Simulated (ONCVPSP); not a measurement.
Pseudopotential generation for Cm

- system: curium (Cm, Z = 96), core [Xe] 4f14 5d10, reference valence 5f7 6s2 6p6 6d1 7s1.75 7p0.25, valence charge 18.
- method: ONCV potential, PBE, scalar-relativistic, made with ONCVPSP 4.0.1

**Results in brief**

- outcome: generated, with a spurious state above the valence levels
- cutoffs needed: 55 Ha and 63 Ha (the cutoffs at which the residual kinetic energy of the hardest occupied pseudo-wave falls to 1 and 0.1 mHa per electron)
- ghost test: no bound ghost flagged; GHOST(+) flagged for s at 23.3 eV, p at 126.2 eV, d at 22.3 eV
- largest excitation error: -14 meV (all-electron minus pseudo) for 5f7 6s2 6p6 6d1 7s0 7p0, out of 4 test configurations
- clearest signs, in the scattering phases, of states that the all-electron atom lacks: d near 0.8 Ha
- range over which the phases arctan(r R′/R) at the test radius agree within 0.05 rad (a looser test near the poles than one of phase shifts): s: up to about 0.8 Ha; p: up to about 4.3 Ha; d: up to about 0.8 Ha; f: over the whole range computed
- hardware: 1 CPU thread, shared host
- wall time: 13 s

**Remarks**

The scattering phases show a d state near 0.8 Ha, 0.9 Ha above the channel's reference energy, that the all-electron atom lacks, which is too close to the valence region for the potential to be used.

**Input file**
```
# ATOM AND REFERENCE CONFIGURATION
# atsym  z   nc   nv     iexc    psfile
  Cm 96.00   13    6        4      upf
#
#   n    l    f
    1    0    2.00
    2    0    2.00
    2    1    6.00
    3    0    2.00
    3    1    6.00
    3    2   10.00
    4    0    2.00
    4    1    6.00
    4    2   10.00
    4    3   14.00
    5    0    2.00
    5    1    6.00
    5    2   10.00
    5    3    7.00
    6    0    2.00
    6    1    6.00
    6    2    1.00
    7    0    1.75
    7    1    0.25
#
# PSEUDOPOTENTIAL AND OPTIMIZATION
# lmax
    3
#
#   l,   rc,      ep,       ncon, nbas, qcut
    0    1.90    0.00    3    7    6.20
    1    2.35    0.00    4    7    7.30
    2    3.95    0.00    4    9    4.10
    3    1.55    0.00    4    9   12.70
#
# LOCAL POTENTIAL
# lloc, lpopt,  rc(5),   dvloc0
    4    5    1.50    0.00
#
# VANDERBILT-KLEINMAN-BYLANDER PROJECTORs
# l, nproj, debl
    0    2    2.00
    1    2    1.10
    2    2    1.70
    3    3    1.30
#
# MODEL CORE CHARGE
# icmod, fcfact, rcfact
    0    0.00    0.00
#
# LOG DERIVATIVE ANALYSIS
# epsh1, epsh2, depsh
   -4.00    5.00    0.02
#
# OUTPUT GRID
# rlmax, drl
    6.00    0.01
#
# TEST CONFIGURATIONS
# ncnf
    4
# nvcnf
#   n    l    f
    6
    5    3    7.00
    6    0    2.00
    6    1    6.00
    6    2    1.00
    7    0    2.00
    7    1    0.00
#
    6
    5    3    7.00
    6    0    2.00
    6    1    6.00
    6    2    1.00
    7    0    1.00
    7    1    0.00
#
    6
    5    3    7.00
    6    0    2.00
    6    1    6.00
    6    2    1.00
    7    0    0.00
    7    1    0.00
#
    6
    5    3    7.00
    6    0    2.00
    6    1    6.00
    6    2    0.00
    7    0    2.00
    7    1    0.00
#
```

Run as:
```bash
oncvpsp.x < Cm.dat > Cm.out
```

**Log (extracts)**
```
ONCVPSP  (Optimized Norm-Conservinng Vanderbilt PSeudopotential)
scalar-relativistic version 4.0.1

#   n    l    f        energy (Ha)
    1    0    2.00    -4.7401597E+03
    2    0    2.00    -9.0111119E+02
    2    1    6.00    -7.3590168E+02
    3    0    2.00    -2.3073414E+02
    3    1    6.00    -1.8538242E+02
    3    2   10.00    -1.4884767E+02
    4    0    2.00    -6.0370109E+01
    4    1    6.00    -4.5596801E+01
    4    2   10.00    -3.1701439E+01
    4    3   14.00    -1.7298670E+01
    5    0    2.00    -1.3771162E+01
    5    1    6.00    -9.1101996E+00
    5    2   10.00    -4.4632923E+00
    5    3    7.00    -2.6490945E-01
    6    0    2.00    -2.0751236E+00
    6    1    6.00    -9.6877386E-01
    6    2    1.00    -8.5307856E-02
    7    0    1.75    -1.7591541E-01
    7    1    0.25    -4.8003467E-02

Reference configufation results
  iterations    33
  all-electron total energy (Ha)   -3.12256244D+04

Begin loop to  construct optimized pseudo wave functions
and semi-local pseudopoentials for all angular momenta

Calculating optimized projector #   1

 for l=   0

    Fraction of norm inside rc  0.897711
    Optimizing pswf for qcut=   6.19 a_B^-1,  ecut=  19.17 Ha
    Residual kinetic energy error=  6.08D-06 Ha

    Energy error per electron        Cutoff
         Ha          eV             Ha
         0.01000     0.27211       11.19
         0.00100     0.02721       14.18
         0.00010     0.00272       16.39
         0.00001     0.00027       19.42

Calculating optimized projector #   2

 for l=   0

    Fraction of norm inside rc  0.047546
    Optimizing pswf for qcut=   6.19 a_B^-1,  ecut=  19.17 Ha
    Residual kinetic energy error=  2.87D-06 Ha

    Energy error per electron        Cutoff
         Ha          eV             Ha
         0.01000     0.27211        8.94
         0.00100     0.02721       12.93
         0.00010     0.00272       15.65
         0.00001     0.00027       18.04

Calculating optimized projector #   1

 for l=   1

    Fraction of norm inside rc  0.881672
    Optimizing pswf for qcut=   7.30 a_B^-1,  ecut=  26.66 Ha
    Residual kinetic energy error=  3.73D-08 Ha

    Energy error per electron        Cutoff
         Ha          eV             Ha
         0.01000     0.27211       10.39
         0.00100     0.02721       14.90
         0.00010     0.00272       18.29
         0.00001     0.00027       21.14

Calculating optimized projector #   2

 for l=   1

    Fraction of norm inside rc  0.026206
    Optimizing pswf for qcut=   7.30 a_B^-1,  ecut=  26.66 Ha
    Residual kinetic energy error=  2.83D-09 Ha

    Energy error per electron        Cutoff
         Ha          eV             Ha
         0.01000     0.27211        2.91
         0.00100     0.02721       10.42
         0.00010     0.00272       15.17
         0.00001     0.00027       18.60

   Wellstate for l =  2  n =  9
     eigenvalue =   1.6147
     asymptotic potential =   2.1147
     half-point radius =  6.5908

Calculating optimized projector #   1

 for l=   2

    Fraction of norm inside rc  0.765970
    Optimizing pswf for qcut=   4.10 a_B^-1,  ecut=   8.39 Ha
    Residual kinetic energy error=  4.57D-08 Ha

    Energy error per electron        Cutoff
         Ha          eV             Ha
         0.01000     0.27211        3.61
         0.00100     0.02721        4.94
         0.00010     0.00272        6.05
         0.00001     0.00027        6.74

Calculating optimized projector #   2

 for l=   2

    Fraction of norm inside rc  0.252118
    Optimizing pswf for qcut=   4.10 a_B^-1,  ecut=   8.39 Ha
    Residual kinetic energy error=  9.06D-07 Ha

    Energy error per electron        Cutoff
         Ha          eV             Ha
         0.01000     0.27211        5.01
         0.00100     0.02721        6.35
         0.00010     0.00272        7.08
         0.00001     0.00027        7.85

   Wellstate for l =  3  n =  6
     eigenvalue =   1.0351
     asymptotic potential =   1.5351
     half-point radius =  3.4410

   Wellstate for l =  3  n =  7
     eigenvalue =   2.3351
     asymptotic potential =   2.8351
     half-point radius =  3.6303

Calculating optimized projector #   1

 for l=   3

    Fraction of norm inside rc  0.773899
    Optimizing pswf for qcut=  12.69 a_B^-1,  ecut=  80.55 Ha
    Residual kinetic energy error=  2.84D-08 Ha

    Energy error per electron        Cutoff
         Ha          eV             Ha
         0.01000     0.27211       46.18
         0.00100     0.02721       55.32
         0.00010     0.00272       62.89
         0.00001     0.00027       68.73

Calculating optimized projector #   2

 for l=   3

    Fraction of norm inside rc  0.101443
    Optimizing pswf for qcut=  12.69 a_B^-1,  ecut=  80.55 Ha
    Residual kinetic energy error=  1.98D-08 Ha

    Energy error per electron        Cutoff
         Ha          eV             Ha
         0.01000     0.27211       41.92
         0.00100     0.02721       52.43
         0.00010     0.00272       61.12
         0.00001     0.00027       67.69

Calculating optimized projector #   3

 for l=   3

    Fraction of norm inside rc  0.078917
    Optimizing pswf for qcut=  12.69 a_B^-1,  ecut=  80.55 Ha
    Residual kinetic energy error=  6.70D-08 Ha

    Energy error per electron        Cutoff
         Ha          eV             Ha
         0.01000     0.27211       43.57
         0.00100     0.02721       54.39
         0.00010     0.00272       63.08
         0.00001     0.00027       69.87

Construct Vanderbilt / Kleinmman-Bylander projectors

B matrix Hermiticity error, ll=   0
   1   2    2.1729E-04

  Orthonormal projector coefficients  9.9066E+00  1.1630E+00

B matrix Hermiticity error, ll=   1
   1   2    4.9702E-05

  Orthonormal projector coefficients  7.5009E+00  8.9733E-01

B matrix Hermiticity error, ll=   2
   1   2    7.0644E-05

  Orthonormal projector coefficients  2.6528E+00 -2.0344E+00

B matrix Hermiticity error, ll=   3
   1   2    2.6884E-04
   1   3   -4.6912E-04
   2   3    1.1762E-04

  Orthonormal projector coefficients -1.0404E+01 -4.3469E+00 -6.5689E-01

Pseudoatom total energy  -95.288923

Diagnostic tests using Vanderbilt-Kleinman-Bylander pseudopotentials
  1 or more projectors used as specified by nproj input data

   l    rcore       rmatch      e in        delta e   norm test  slope test

   0   1.9009710   1.9586886  -2.0751236   0.0000132   1.0001743   1.0001806
   0   1.9009710   1.9586886  -0.1759154   0.0000031   1.0000465   1.0000434

   1   2.3577774   2.4293646  -0.9687739  -0.0000007   1.0001085   1.0001123
   1   2.3577774   2.4293646  -0.0480035   0.0000009   1.0000303   1.0000265

   2   3.9675931   4.0880578  -0.0853079  -0.0000005   1.0000421   1.0000402
   2   3.9675931   4.0880578   1.6146922   0.0000030   1.0003337   1.0003337

   3   1.5511155   1.5982108  -0.2649094  -0.0000038   1.0002320   1.0002239
   3   1.5511155   1.5982108   1.0350906  -0.0000008   1.0004641   1.0004641
   3   1.5511155   1.5982108   2.3350905   0.0000616   1.0004993   1.0004993

 Testing for bound ghosts
   n   l    E NL Schr. Eq   E Basis Diag.   E Cutoff

   1   0       -2.075110       -2.075124     52.56
   2   0       -0.175912       -0.122790     52.56

   2   1       -0.968775       -0.968772     40.25
   3   1       -0.048003        0.015928     40.25

   3   2       -0.085308       -0.085166     28.17

   4   3       -0.264913       -0.263546    253.99

 Testing for highly-localized positive-energy ghosts
       l    <radius>/rc     E Basis Diag.   E Cutoff

       0        0.208093        0.854626     52.56  WARNING - GHOST(+)

       1        0.731688        4.636391     40.25  WARNING - GHOST(+)

       2        0.563918        0.819866     28.17  WARNING - GHOST(+)

Test configuration 0

   n   l     f        eae           eps        diff
   1   0  2.0000-4740.15971819
   2   0  2.0000 -901.11119351
   2   1  6.0000 -735.90167749
   3   0  2.0000 -230.73413819
   3   1  6.0000 -185.38241540
   3   2 10.0000 -148.84767441
   4   0  2.0000  -60.37010926
   4   1  6.0000  -45.59680145
   4   2 10.0000  -31.70143878
   4   3 14.0000  -17.29867043
   5   0  2.0000  -13.77116201
   5   1  6.0000   -9.11019959
   5   2 10.0000   -4.46329229
   5   3  7.0000   -0.26490945   -0.26491323   -3.78D-06
   6   0  2.0000   -2.07512357   -2.07511037    1.32D-05
   6   1  6.0000   -0.96877386   -0.96877456   -6.95D-07
   6   2  1.0000   -0.08530786   -0.08530840   -5.47D-07
   7   0  1.7500   -0.17591541   -0.17591233    3.09D-06
   7   1  0.2500   -0.04800347   -0.04800261    8.53D-07

    Total energies and differences
      AE_ref= -3.12256244D+04  AE_tst= -3.12256244D+04  dif=  0.00D+00
      PS_ref= -9.52889227D+01  PS_tst= -9.52889227D+01  dif=  1.42D-13
      PSP excitation error= -1.42D-13

Test configuration 1

   n   l     f        eae           eps        diff
   1   0  2.0000-4740.14456048
   2   0  2.0000 -901.09617575
   2   1  6.0000 -735.88666350
   3   0  2.0000 -230.71916130
   3   1  6.0000 -185.36743884
   3   2 10.0000 -148.83270103
   4   0  2.0000  -60.35510509
   4   1  6.0000  -45.58179679
   4   2 10.0000  -31.68643659
   4   3 14.0000  -17.28367390
   5   0  2.0000  -13.75614870
   5   1  6.0000   -9.09517914
   5   2 10.0000   -4.44826456
   5   3  7.0000   -0.24988151   -0.24979110    9.04D-05
   6   0  2.0000   -2.05989006   -2.05982132    6.87D-05
   6   1  6.0000   -0.95364642   -0.95364079    5.63D-06
   6   2  1.0000   -0.07374954   -0.07377288   -2.33D-05
   7   0  2.0000   -0.16635620   -0.16634598    1.02D-05

    Total energies and differences
      AE_ref= -3.12256244D+04  AE_tst= -3.12256561D+04  dif= -3.16D-02
      PS_ref= -9.52889227D+01  PS_tst= -9.53205784D+01  dif= -3.17D-02
      PSP excitation error=  1.74D-05

Test configuration 2

   n   l     f        eae           eps        diff
   1   0  2.0000-4740.38169311
   2   0  2.0000 -901.33230017
   2   1  6.0000 -736.12279464
   3   0  2.0000 -230.95495246
   3   1  6.0000 -185.60323064
   3   2 10.0000 -149.06846491
   4   0  2.0000  -60.59098764
   4   1  6.0000  -45.81767896
   4   2 10.0000  -31.92229946
   4   3 14.0000  -17.51950372
   5   0  2.0000  -13.99198447
   5   1  6.0000   -9.33104959
   5   2 10.0000   -4.68413929
   5   3  7.0000   -0.48560175   -0.48609347   -4.92D-04
   6   0  2.0000   -2.29636862   -2.29669054   -3.22D-04
   6   1  6.0000   -1.18986085   -1.18997157   -1.11D-04
   6   2  1.0000   -0.28776700   -0.28772651    4.05D-05
   7   0  1.0000   -0.36333840   -0.36337803   -3.96D-05

    Total energies and differences
      AE_ref= -3.12256244D+04  AE_tst= -3.12253936D+04  dif=  2.31D-01
      PS_ref= -9.52889227D+01  PS_tst= -9.50579518D+01  dif=  2.31D-01
      PSP excitation error= -1.48D-04

Test configuration 3

   n   l     f        eae           eps        diff
   1   0  2.0000-4740.65808961
   2   0  2.0000 -901.60723908
   2   1  6.0000 -736.39774501
   3   0  2.0000 -231.22917734
   3   1  6.0000 -185.87745222
   3   2 10.0000 -149.34267322
   4   0  2.0000  -60.86531688
   4   1  6.0000  -46.09200579
   4   2 10.0000  -32.19659781
   4   3 14.0000  -17.79373307
   5   0  2.0000  -14.26617465
   5   1  6.0000   -9.60530148
   5   2 10.0000   -4.95844782
   5   3  7.0000   -0.75912381   -0.76032421   -1.20D-03
   6   0  2.0000   -2.57127841   -2.57204357   -7.65D-04
   6   1  6.0000   -1.46269050   -1.46291874   -2.28D-04
   6   2  1.0000   -0.53375787   -0.53345037    3.07D-04

    Total energies and differences
      AE_ref= -3.12256244D+04  AE_tst= -3.12249220D+04  dif=  7.02D-01
      PS_ref= -9.52889227D+01  PS_tst= -9.45860313D+01  dif=  7.03D-01
      PSP excitation error= -5.04D-04

Test configuration 4

   n   l     f        eae           eps        diff
   1   0  2.0000-4740.42969237
   2   0  2.0000 -901.38237129
   2   1  6.0000 -736.17288801
   3   0  2.0000 -231.00405267
   3   1  6.0000 -185.65231112
   3   2 10.0000 -149.11777902
   4   0  2.0000  -60.63992757
   4   1  6.0000  -45.86665221
   4   2 10.0000  -31.97132832
   4   3 14.0000  -17.56842898
   5   0  2.0000  -14.04109488
   5   1  6.0000   -9.38043755
   5   2 10.0000   -4.73436219
   5   3  7.0000   -0.53557473   -0.53324790    2.33D-03
   6   0  2.0000   -2.34829590   -2.34636617    1.93D-03
   6   1  6.0000   -1.23717856   -1.23637922    7.99D-04
   7   0  2.0000   -0.38631413   -0.38610977    2.04D-04

    Total energies and differences
      AE_ref= -3.12256244D+04  AE_tst= -3.12254650D+04  dif=  1.59D-01
      PS_ref= -9.52889227D+01  PS_tst= -9.51295655D+01  dif=  1.59D-01
      PSP excitation error=  1.09D-04
```

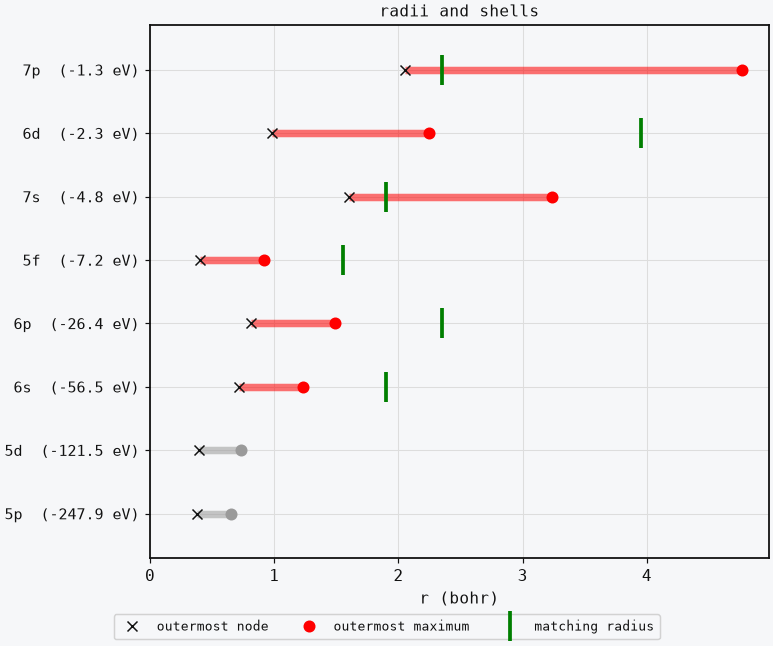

Outer shells of the all-electron reference atom: each bar runs from the outermost node (or the nucleus) to the outermost maximum of u(r); the tick is the radius chosen for the pseudo-wave. Shells without a tick have no pseudo-wave of their own. Levels, nodes and maxima are from ld1.x, scalar-relativistic.

- Radii against the shells: 6s: 1.90 bohr, outside the maximum; 6p: 2.35 bohr, outside the maximum; 5f: 1.55 bohr, outside the maximum; 7s: 1.90 bohr, between node and maximum; 6d: 3.95 bohr, outside the maximum; 7p: 2.35 bohr, between node and maximum.

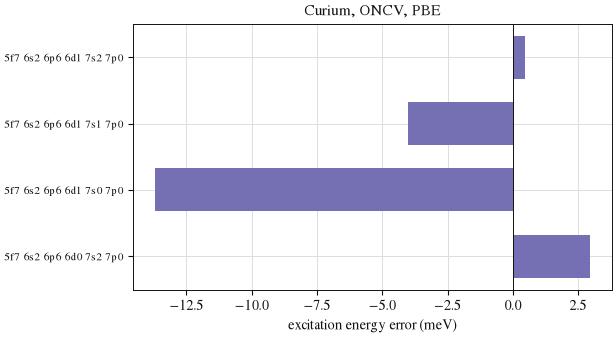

Errors, all-electron minus pseudo, of the energies of valence configurations relative to the unpolarised reference 5f7 6s2 6p6 6d1 7s1.75 7p0.25.

- Worst configuration: 5f7 6s2 6p6 6d1 7s0 7p0 (charge +2): the error is -14 meV on an all-electron energy of +19.11 eV relative to the reference, or 0.072 %.
- Configurations within 10 meV and within 50 meV: 3 and 4 of 4.

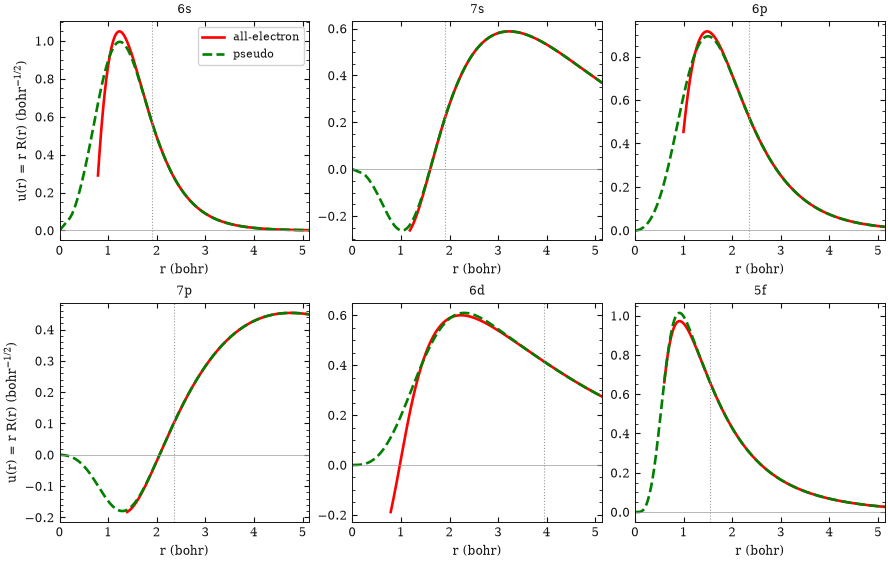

Partial waves u(r) = r R(r), all-electron (solid) and pseudo (dashed). Dotted lines mark the matching radii. The innermost oscillations of some all-electron curves aren't drawn. Pseudo-waves: 6s has no node; 7s has a node at about 1.6 bohr; 6p has no node; 7p has a node at about 2.1 bohr; 6d has no node; 5f has no node. A node in 7s and 7p is expected, since a lower shell of the same l is also in the valence and the two must stay orthogonal.

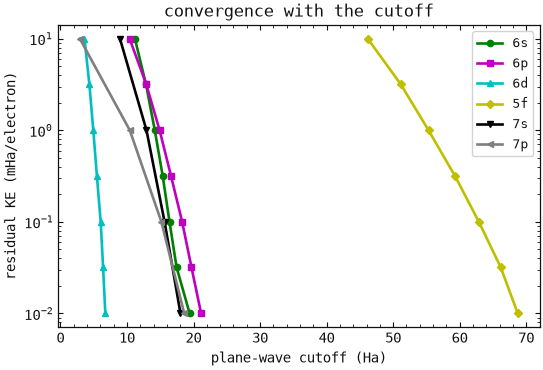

Residual kinetic energy of the pseudo-waves (the first of each channel, and further valence shells) beyond the plane-wave cutoff, as the generator prints it.

- Cutoffs for 1 mHa per electron: 5f: 55 Ha; 6p: 15 Ha; 6s: 14 Ha; 7s: 13 Ha; 7p: 10 Ha; 6d: 4.9 Ha.
- Cutoffs for the occupied states: 55 Ha for 1 mHa and 63 Ha for 0.1 mHa per electron. The first is set by 5f.
- Hardest wave at 1 mHa per electron: 5f, with rc = 1.55 bohr and qcut = 12.7 1/bohr. The optimisation minimises, but can't always remove, the kinetic energy above qcut²/2 = 80.6 Ha, and a larger rc would as a rule soften the wave at some cost in transferability.
